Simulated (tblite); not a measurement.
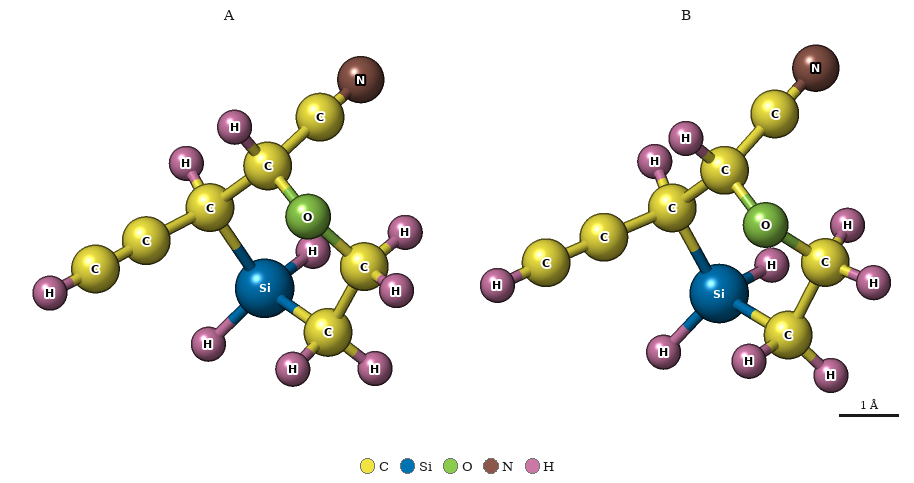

Two geometries of C$_{7}$H$_{9}$NOSi, drawn at one scale. One is the start of a relaxation, the other its converged end. A ball-and-stick model, seen face on.

Computed with tblite, GFN2-xTB geometry optimisation, gas phase. 

**Which one is relaxed?**

Structure A is the relaxed one. The atom that moves furthest after the best rigid fit is an H atom (0.52 Å). By element the largest moves are H 0.52 Å, N 0.38 Å, C 0.22 Å, Si 0.17 Å, O 0.15 Å. Among the contacts that change: C–Si 1.853 → 1.922 Å, C–H 1.128 → 1.091 Å, C–C 1.515 → 1.551 Å, H–Si 1.502 → 1.467 Å. Among the angles between lasting bonds that change: O–C–H 114.1° → 104.0°, C–C–O 106.1° → 113.5°, H–C–H 114.7° → 107.5°. Groups turn about C–O by about 20°. After 107 geometry steps the energy has fallen by 56.0 kJ/mol. Cost: 0.97 s on 1 thread of Arm Neoverse V1, with other jobs on the host.
